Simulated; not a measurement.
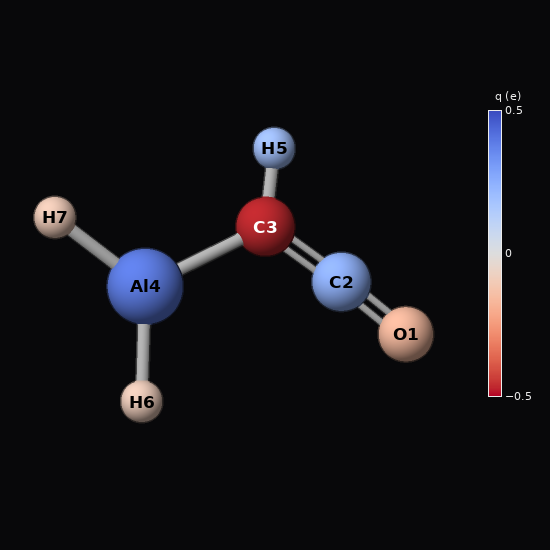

Atoms are coloured by their Mulliken charges. The computed structure is the end point of a PBE0-D4/def2-TZVP optimisation. No frequency run is at hand to confirm it as a minimum. Method: RKS PBE0-D4/def2-TZVP.

### Which atom carries the highest charge (most positive or least negative)?

Al4 (0.38 e).

### And the lowest?

C3 (−0.46 e).

Give the Mulliken charges atom by atom.

```csv
atom,value (e)
O1,−0.15
C2,0.23
C3,−0.46
Al4,0.38
H5,0.18
H6,−0.08
H7,−0.09
```

Mulliken values depend strongly on the basis set and can even reverse the polarity of a bond.

The PBE0-D4/def2-TZVP relaxation behind this (7 atoms in its input) took 21 s of wall time on 2 threads of Arm Neoverse V2. The host was shared, so the time is rough. The program was a development build.
